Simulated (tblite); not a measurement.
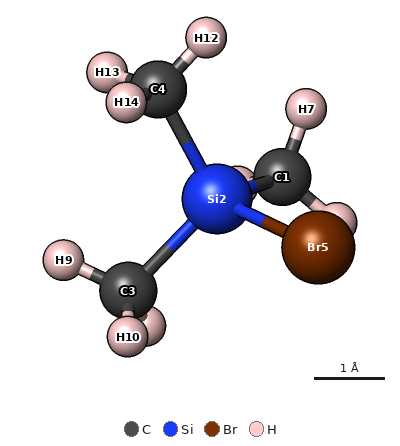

**Figure 1.** The structure as given in the input (ball-and-stick view, seen at a tilt; atoms are numbered from 1 in the order of the input). Bond lengths as drawn: Br–Si 2.30 Å, C–H 1.02 to 1.05 Å and C–Si 1.86 to 1.87 Å.

Geometry relaxation of C3H9BrSi (part 1 of 2)

The run: geometry relaxation of C3H9BrSi, SMILES C[Si](C)(C)Br. Method and program: GFN2-xTB geometry optimisation, gas phase (tblite 0.8.0).

## What the program printed
```
step      E/eV     max force
  0    -458.01492    2.853
  1    -458.41032    0.947
  2    -458.48673    0.573
  3    -458.52577    0.345
  4    -458.55000    0.534
  5    -458.59117    0.597
  6    -458.61574    0.344
  7    -458.62679    0.203
  8    -458.63100    0.154
  9    -458.63296    0.123
 10    -458.63476    0.109
 11    -458.63683    0.124
 12    -458.63952    0.257
 13    -458.64390    0.375
 14    -458.64997    0.388
 15    -458.65563    0.249
 16    -458.65953    0.105
 17    -458.66152    0.100
 18    -458.66249    0.120
 19    -458.66321    0.086
 20    -458.66347    0.028
 21    -458.66354    0.019
 22    -458.66359    0.018
 23    -458.66370    0.036
 24    -458.66393    0.061
 25    -458.66436    0.093
 26    -458.66505    0.109
 27    -458.66598    0.091
 28    -458.66710    0.092
 29    -458.66846    0.104
 30    -458.67002    0.111
 31    -458.67160    0.129
 32    -458.67313    0.096
 33    -458.67482    0.116
 34    -458.67706    0.177
 35    -458.66839    0.435
 36    -458.68019    0.126
 37    -458.68122    0.069
 38    -458.68240    0.102
 39    -458.68274    0.060
 40    -458.68334    0.041
 41    -458.68455    0.049
 42    -458.68499    0.133
 43    -458.68569    0.041
 44    -458.68604    0.040
 45    -458.68620    0.132
 46    -458.68720    0.036
 47    -458.68758    0.034
 48    -458.68811    0.066
 49    -458.68834    0.043
 50    -458.68848    0.043
 51    -458.68893    0.037
 52    -458.68920    0.029
 53    -458.68943    0.033
 54    -458.68957    0.035
 55    -458.68968    0.025
 56    -458.68982    0.028
 57    -458.69007    0.038
 58    -458.69037    0.039
 59    -458.69053    0.035
 60    -458.69067    0.030
 61    -458.69086    0.046
 62    -458.69124    0.068
 63    -458.69175    0.071
 64    -458.69219    0.041
 65    -458.69237    0.024
 66    -458.69243    0.018
 67    -458.69249    0.021
 68    -458.69256    0.023
 69    -458.69263    0.019
 70    -458.69268    0.020
 71    -458.69274    0.019
 72    -458.69282    0.024
 73    -458.69292    0.028
 74    -458.69303    0.027
 75    -458.69310    0.023
 76    -458.69318    0.022
 77    -458.69330    0.031
 78    -458.69351    0.041
 79    -458.69378    0.043
 80    -458.69411    0.048
 81    -458.69430    0.049
 82    -458.69453    0.030
 83    -458.69462    0.021
 84    -458.69476    0.023
 85    -458.69482    0.025
 86    -458.69490    0.026
 87    -458.69500    0.030
 88    -458.69517    0.042
 89    -458.69543    0.046
 90    -458.69571    0.040
 91    -458.69590    0.027
 92    -458.69600    0.020
 93    -458.69605    0.012
 94    -458.69607    0.009
 95    -458.69609    0.010
 96    -458.69610    0.008
 97    -458.69611    0.010
 98    -458.69612    0.008
```

## Trajectory as extended XYZ (Å, eV, eV/Å), 26 frames, from step=0 to step=98
```
14
Properties=species:S:1:pos:R:3:forces:R:3 step=0 energy=-458.01492
C    -1.0101   -0.5823    1.5130    0.8870   0.5950  -1.3470
Si    0.5549   -0.4603    0.5031    0.4430  -0.6560   0.4020
C     1.2562    1.2495    0.7045    0.4030  -1.4540  -0.0440
C     0.1525   -0.7627   -1.2887    0.1740   1.3710   1.4500
Br    2.0780   -2.0206    1.2322   -0.3380   0.3130  -0.1640
H    -1.4948    0.3491    1.5228   -0.7110   1.1060   0.0820
H    -1.6249   -1.2879    1.0702   -1.3550  -1.3320  -0.5550
H    -0.7667   -0.8571    2.4644    0.3110  -0.7320   2.5590
H     1.0500    1.8050   -0.1406   -0.3740   1.2790  -1.5800
H     2.2977    1.1718    0.8118    1.3840   0.2270   0.2400
H     0.8384    1.6898    1.5395   -0.6150   1.0830   1.6240
H    -0.3357   -1.6492   -1.3732   -1.2670  -2.4840  -0.6020
H    -0.4638    0.0200   -1.6283   -0.7570   0.8460  -0.5450
H     1.0373   -0.7491   -1.8099    1.8140  -0.1610  -1.5210
14
Properties=species:S:1:pos:R:3:forces:R:3 step=4 energy=-458.55000
C    -1.0131   -0.5904    1.5179   -0.0300  -0.0720   0.0650
Si    0.5852   -0.4926    0.5249   -0.3510   0.3560  -0.1890
C     1.2804    1.2501    0.7093    0.1360   0.0180   0.0480
C     0.1593   -0.7613   -1.2904    0.0520  -0.0420  -0.0670
Br    2.0615   -2.0082    1.2244    0.0920  -0.1330   0.0490
H    -1.5188    0.3779    1.5266    0.0520  -0.2800   0.0510
H    -1.6760   -1.3276    1.0686   -0.0680   0.0630   0.2710
H    -0.7798   -0.8772    2.5390   -0.3020  -0.0160   0.0650
H     1.0447    1.8434   -0.1747    0.1230  -0.0060   0.2180
H     2.3593    1.1999    0.8258   -0.0100   0.3110   0.0410
H     0.8373    1.7291    1.5813    0.2460   0.0940  -0.1140
H    -0.3615   -1.7093   -1.4094    0.1050   0.0810  -0.2550
H    -0.4877    0.0440   -1.6495    0.1730  -0.2660   0.0160
H     1.0783   -0.7618   -1.8732   -0.2200  -0.1070  -0.1990
14
Properties=species:S:1:pos:R:3:forces:R:3 step=8 energy=-458.63100
C    -1.0275   -0.6147    1.5457    0.0330   0.0240  -0.0400
Si    0.5619   -0.4675    0.5143    0.0480  -0.0460   0.0160
C     1.3141    1.2677    0.7213   -0.0480  -0.0310   0.0050
C     0.1715   -0.7830   -1.3162   -0.0070   0.0070   0.0260
Br    2.0560   -2.0130    1.2229   -0.1100   0.0960  -0.0470
H    -1.5290    0.3484    1.5410   -0.0860   0.0020   0.0660
H    -1.7150   -1.3397    1.1193    0.0280  -0.0460   0.0580
H    -0.8422   -0.8889    2.5810    0.0150  -0.0060  -0.0530
H     1.0683    1.8651   -0.1522    0.0810   0.0620   0.0120
H     2.3938    1.2688    0.8400   -0.0360  -0.0410  -0.0310
H     0.8845    1.7676    1.5843    0.0580   0.0200   0.0450
H    -0.3515   -1.7219   -1.4734    0.0360  -0.0250   0.0210
H    -0.4759    0.0153   -1.6663   -0.0270  -0.0080  -0.1070
H     1.0600   -0.7883   -1.9411    0.0150  -0.0080   0.0310
14
Properties=species:S:1:pos:R:3:forces:R:3 step=12 energy=-458.63952
C    -1.0277   -0.6110    1.5424   -0.0780  -0.0160   0.0570
Si    0.5591   -0.4643    0.5113   -0.1730   0.1770  -0.0720
C     1.3103    1.2681    0.7234    0.0650   0.0770   0.0000
C     0.1699   -0.7822   -1.3179   -0.0060  -0.0030  -0.0630
Br    2.0352   -1.9973    1.2144    0.0540  -0.0750   0.0280
H    -1.5483    0.3429    1.5562   -0.0300  -0.0190  -0.0110
H    -1.7100   -1.3509    1.1351    0.0020  -0.0250  -0.0480
H    -0.8400   -0.8907    2.5738    0.0950   0.0070   0.0530
H     1.0875    1.8802   -0.1457   -0.0340   0.0320   0.0040
H     2.3894    1.2615    0.8345    0.0620  -0.0890   0.0110
H     0.9018    1.7735    1.5939   -0.0040  -0.0120   0.0130
H    -0.3415   -1.7281   -1.4722    0.0040  -0.0230   0.0320
H    -0.4786    0.0067   -1.6911   -0.0010  -0.0370  -0.0280
H     1.0620   -0.7921   -1.9373    0.0450   0.0070   0.0230
14
Properties=species:S:1:pos:R:3:forces:R:3 step=16 energy=-458.65953
C    -1.0556   -0.6100    1.5565    0.0820  -0.0280  -0.0120
Si    0.5048   -0.4064    0.4855   -0.0330   0.0440   0.0110
C     1.3241    1.2972    0.7304    0.0250  -0.0920  -0.0330
C     0.1641   -0.7850   -1.3471    0.0360   0.0180   0.0970
Br    1.9820   -1.9674    1.1943   -0.0380   0.0290  -0.0200
H    -1.6205    0.3183    1.5988   -0.0240  -0.0970  -0.0270
H    -1.7009   -1.3939    1.1689   -0.0390   0.0690  -0.0450
H    -0.8050   -0.8931    2.5750    0.0420   0.0640   0.0400
H     1.1331    1.9416   -0.1234   -0.0720   0.0350   0.0640
H     2.4031    1.2138    0.8241    0.0200  -0.0310   0.0290
H     0.9558    1.7916    1.6267    0.0090  -0.0080  -0.0810
H    -0.3107   -1.7562   -1.4640   -0.0150   0.0370  -0.0140
H    -0.4895   -0.0315   -1.7795    0.0140  -0.0640  -0.0090
H     1.0843   -0.8028   -1.9254   -0.0070   0.0240  -0.0020
14
Properties=species:S:1:pos:R:3:forces:R:3 step=20 energy=-458.66347
C    -1.0541   -0.6119    1.5584   -0.0150   0.0010   0.0090
Si    0.4954   -0.3957    0.4832    0.0170  -0.0220  -0.0010
C     1.3283    1.2951    0.7278    0.0060   0.0140   0.0040
C     0.1656   -0.7836   -1.3445   -0.0040  -0.0070  -0.0240
Br    1.9687   -1.9588    1.1886   -0.0070  -0.0010  -0.0040
H    -1.6347    0.3048    1.6017   -0.0100   0.0000  -0.0110
H    -1.7008   -1.3930    1.1675    0.0080  -0.0070   0.0100
H    -0.7917   -0.8852    2.5772   -0.0060   0.0190   0.0020
H     1.1314    1.9538   -0.1133   -0.0060  -0.0020   0.0040
H     2.4062    1.1991    0.8243    0.0030   0.0070  -0.0140
H     0.9639    1.7908    1.6233    0.0080  -0.0130   0.0110
H    -0.3069   -1.7557   -1.4605    0.0060  -0.0030   0.0020
H    -0.4902   -0.0435   -1.7935   -0.0030   0.0050   0.0070
H     1.0879   -0.8002   -1.9194    0.0040   0.0100   0.0060
14
Properties=species:S:1:pos:R:3:forces:R:3 step=24 energy=-458.66393
C    -1.0563   -0.6113    1.5596    0.0280   0.0100  -0.0260
Si    0.4958   -0.3973    0.4817   -0.0370   0.0440   0.0080
C     1.3304    1.2960    0.7285   -0.0140  -0.0400  -0.0060
C     0.1655   -0.7848   -1.3482    0.0120   0.0190   0.0570
Br    1.9651   -1.9597    1.1869    0.0140  -0.0240   0.0070
H    -1.6413    0.3026    1.5985   -0.0020   0.0060  -0.0200
H    -1.6992   -1.3970    1.1725    0.0040  -0.0140   0.0070
H    -0.7935   -0.8776    2.5799    0.0020   0.0130   0.0050
H     1.1295    1.9565   -0.1099   -0.0140   0.0030   0.0050
H     2.4090    1.2010    0.8191    0.0010  -0.0010  -0.0110
H     0.9696    1.7873    1.6278    0.0070  -0.0100   0.0060
H    -0.3038   -1.7583   -1.4620    0.0050  -0.0020  -0.0160
H    -0.4917   -0.0444   -1.7945   -0.0020  -0.0070  -0.0030
H     1.0901   -0.7970   -1.9192   -0.0040   0.0020  -0.0120
14
Properties=species:S:1:pos:R:3:forces:R:3 step=28 energy=-458.66710
C    -1.0617   -0.5992    1.5570   -0.0550  -0.0080   0.0300
Si    0.4896   -0.3988    0.4778    0.0220  -0.0110   0.0890
C     1.3383    1.2831    0.7292   -0.0030   0.0520   0.0110
C     0.1694   -0.7830   -1.3502    0.0100   0.0220   0.0290
Br    1.9454   -1.9822    1.1774   -0.0170   0.0120   0.0080
H    -1.6895    0.2876    1.5478    0.0550   0.0260  -0.0620
H    -1.6735   -1.4282    1.2095    0.0270  -0.0220   0.0300
H    -0.7999   -0.7958    2.5947    0.0140  -0.0120  -0.0380
H     1.0920    1.9690   -0.0769   -0.0320  -0.0020   0.0210
H     2.4223    1.2067    0.7653   -0.0350  -0.0650  -0.0040
H     1.0126    1.7384    1.6609    0.0300   0.0240  -0.0040
H    -0.2746   -1.7686   -1.4722    0.0390   0.0480  -0.0380
H    -0.5035   -0.0527   -1.7902    0.0020  -0.0310  -0.0260
H     1.1021   -0.7602   -1.9092   -0.0570  -0.0340  -0.0450
14
Properties=species:S:1:pos:R:3:forces:R:3 step=32 energy=-458.67313
C    -1.0770   -0.5849    1.5568    0.0420  -0.0280  -0.0100
Si    0.4832   -0.4015    0.4892    0.0080  -0.0260  -0.0920
C     1.3459    1.2729    0.7351   -0.0250   0.0000   0.0360
C     0.1781   -0.7744   -1.3450   -0.0090  -0.0160  -0.0930
Br    1.9140   -2.0118    1.1683    0.0030   0.0080   0.0450
H    -1.7419    0.2701    1.4602    0.0470  -0.0520  -0.0260
H    -1.6316   -1.4772    1.2753   -0.0190   0.0370   0.0250
H    -0.8121   -0.6836    2.6068   -0.0320   0.0160   0.0050
H     1.0327    1.9868   -0.0220   -0.0160  -0.0020   0.0380
H     2.4297    1.2009    0.6872   -0.0430  -0.0540  -0.0100
H     1.0864    1.6808    1.7077    0.0470   0.0800   0.0110
H    -0.2231   -1.7722   -1.4979   -0.0230  -0.0300   0.0600
H    -0.5195   -0.0725   -1.7904   -0.0240   0.0430   0.0210
H     1.1040   -0.7174   -1.9105    0.0420   0.0250  -0.0100
14
Properties=species:S:1:pos:R:3:forces:R:3 step=36 energy=-458.68019
C    -1.0797   -0.5812    1.5549    0.1040   0.0110  -0.0700
Si    0.4834   -0.4114    0.4845   -0.0650   0.0880   0.0000
C     1.3444    1.2664    0.7483   -0.0430  -0.1050  -0.0220
C     0.1840   -0.7698   -1.3576    0.0230   0.0240   0.0890
Br    1.8920   -2.0311    1.1735    0.0430  -0.0150   0.0440
H    -1.7624    0.2458    1.3853   -0.0160  -0.0190  -0.0010
H    -1.6047   -1.5046    1.3335   -0.0560  -0.0300  -0.0250
H    -0.8322   -0.5987    2.6125    0.0170   0.0310   0.0180
H     0.9845    1.9970    0.0299    0.0060   0.0170   0.0100
H     2.4207    1.1847    0.6277    0.0110   0.0080  -0.0170
H     1.1544    1.6591    1.7427    0.0080  -0.0070   0.0180
H    -0.1886   -1.7778   -1.5086   -0.0490  -0.0450   0.0030
H    -0.5354   -0.0792   -1.7854   -0.0080   0.0090  -0.0120
H     1.1087   -0.6831   -1.9204    0.0230   0.0310  -0.0350
14
Properties=species:S:1:pos:R:3:forces:R:3 step=40 energy=-458.68334
C    -1.0791   -0.5760    1.5499   -0.0260  -0.0140  -0.0110
Si    0.4823   -0.4158    0.4862    0.0150  -0.0210   0.0040
C     1.3437    1.2542    0.7528    0.0100   0.0150  -0.0040
C     0.1895   -0.7653   -1.3554   -0.0080  -0.0100  -0.0210
Br    1.8821   -2.0469    1.1789    0.0180   0.0230   0.0290
H    -1.7797    0.2242    1.3321   -0.0240   0.0000   0.0040
H    -1.5856   -1.5202    1.3689   -0.0090  -0.0010   0.0030
H    -0.8433   -0.5303    2.6103    0.0090   0.0020  -0.0180
H     0.9496    2.0001    0.0684    0.0120   0.0110   0.0050
H     2.4139    1.1809    0.5821    0.0140   0.0130  -0.0150
H     1.1980    1.6280    1.7625    0.0090  -0.0290   0.0130
H    -0.1680   -1.7793   -1.5159   -0.0070   0.0070   0.0070
H    -0.5442   -0.0849   -1.7770   -0.0030   0.0040   0.0020
H     1.1101   -0.6525   -1.9231   -0.0110   0.0010   0.0020
14
Properties=species:S:1:pos:R:3:forces:R:3 step=44 energy=-458.68604
C    -1.0907   -0.5708    1.5440    0.0090   0.0170  -0.0210
Si    0.4772   -0.4197    0.4860   -0.0020   0.0100  -0.0200
C     1.3511    1.2445    0.7605    0.0100  -0.0170  -0.0170
C     0.1947   -0.7623   -1.3599   -0.0130   0.0170   0.0050
Br    1.8636   -2.0574    1.1890    0.0180   0.0240   0.0260
H    -1.8217    0.1836    1.2701   -0.0200   0.0060  -0.0150
H    -1.5596   -1.5445    1.4296    0.0110   0.0050   0.0110
H    -0.8595   -0.4347    2.5975   -0.0120  -0.0330   0.0010
H     0.9162    2.0149    0.1305   -0.0230   0.0150   0.0220
H     2.4072    1.1830    0.5132    0.0210  -0.0070   0.0110
H     1.2725    1.5758    1.7927    0.0130  -0.0200  -0.0180
H    -0.1355   -1.7841   -1.5281    0.0130   0.0040  -0.0050
H    -0.5570   -0.0999   -1.7777   -0.0260   0.0140   0.0140
H     1.1103   -0.6123   -1.9266    0.0030  -0.0360   0.0050
14
Properties=species:S:1:pos:R:3:forces:R:3 step=48 energy=-458.68811
C    -1.1016   -0.5626    1.5313   -0.0210   0.0180   0.0460
Si    0.4752   -0.4253    0.4833   -0.0060   0.0130   0.0150
C     1.3616    1.2301    0.7640    0.0030   0.0400  -0.0020
C     0.1970   -0.7555   -1.3637    0.0040  -0.0150  -0.0050
Br    1.8548   -2.0587    1.2149   -0.0060   0.0340   0.0000
H    -1.8646    0.1362    1.1964    0.0450  -0.0290   0.0100
H    -1.5296   -1.5616    1.4973    0.0240   0.0160  -0.0350
H    -0.8843   -0.3402    2.5747   -0.0300  -0.0080  -0.0380
H     0.8747    2.0293    0.2089    0.0340  -0.0430   0.0370
H     2.3993    1.1868    0.4407   -0.0370   0.0050   0.0000
H     1.3578    1.5099    1.8148    0.0140  -0.0130  -0.0220
H    -0.1011   -1.7847   -1.5421   -0.0230  -0.0130  -0.0070
H    -0.5770   -0.1100   -1.7683    0.0060  -0.0030   0.0040
H     1.1068   -0.5779   -1.9315   -0.0060  -0.0010  -0.0020
```

Cost: the GFN2-xTB geometry optimisation behind this (14 atoms in its input) took 2.8 s of wall time on one thread of Arm Neoverse N1. The host was shared with other jobs.
